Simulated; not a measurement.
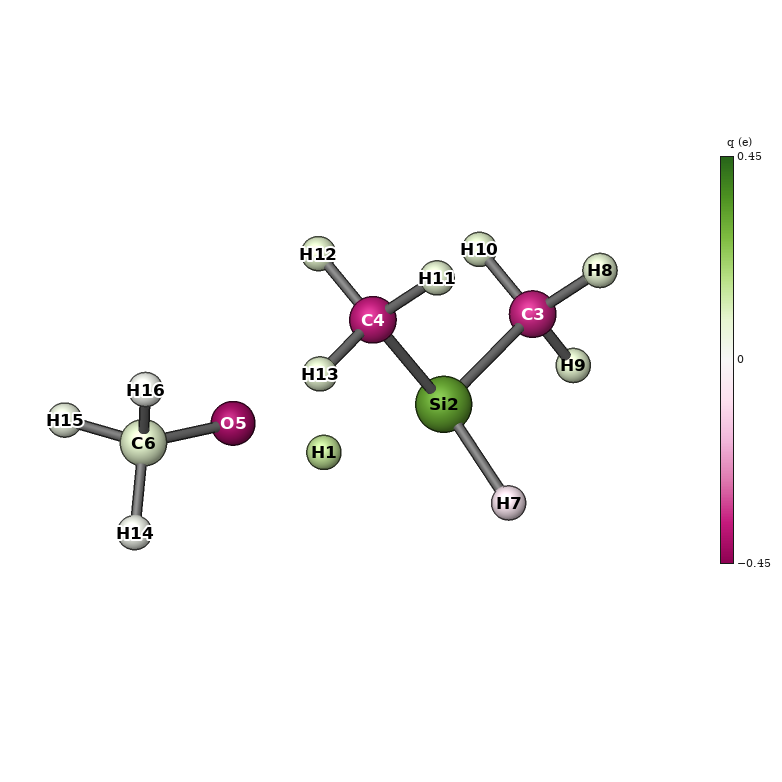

Atoms are coloured by their Mulliken charges. State: neutral, doublet. Geometry: start. Properties computed with UKS PBE0-D4/def2-SVP.

> Which atom carries the highest charge (most positive or least negative)?

Si2 (0.31 e).

> And the lowest?

O5 (−0.40 e).

Give the Mulliken charges atom by atom.

```tsv
atom	value (e)
H1	0.16
Si2	0.31
C3	−0.35
C4	−0.36
O5	−0.40
C6	0.09
H7	−0.06
H8	0.08
H9	0.09
H10	0.09
H11	0.08
H12	0.09
H13	0.09
H14	0.02
H15	0.05
H16	0.01
```

Mulliken values depend strongly on the basis set and can even reverse the polarity of a bond.

Run time: the PBE0-D4/def2-SVP run behind this (16 atoms in its input) took 2.9 min of wall time on 4 threads of AMD EPYC 7R13. The host was shared, so the time is rough. The program was a development build.
